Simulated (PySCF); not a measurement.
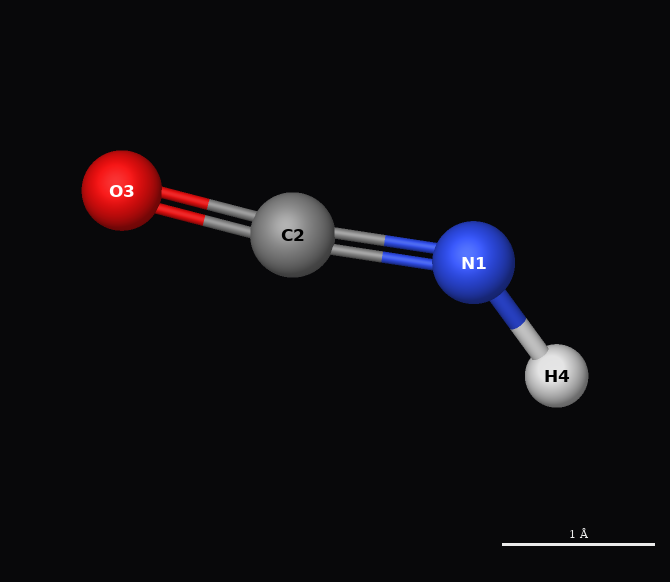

Atoms carry their numbers in the input. The geometry was computed by an optimisation with PBE0-D3(BJ)/def2-SVP. No frequency run is at hand to confirm it as a minimum.

Give the bond lengths.

| bond | length (Å) | order |
| --- | --- | --- |
| N1–C2 | 1.210 | double |
| N1–H4 | 1.008 | single |
| C2–O3 | 1.165 | double |

Timing: the PBE0-D3(BJ)/def2-SVP geometry optimisation behind this (4 atoms in its input) took 3.1 s of wall time on one thread of Arm Neoverse V1, with a peak memory of 0.24 GiB. The host was shared with other jobs, which can slow a run.
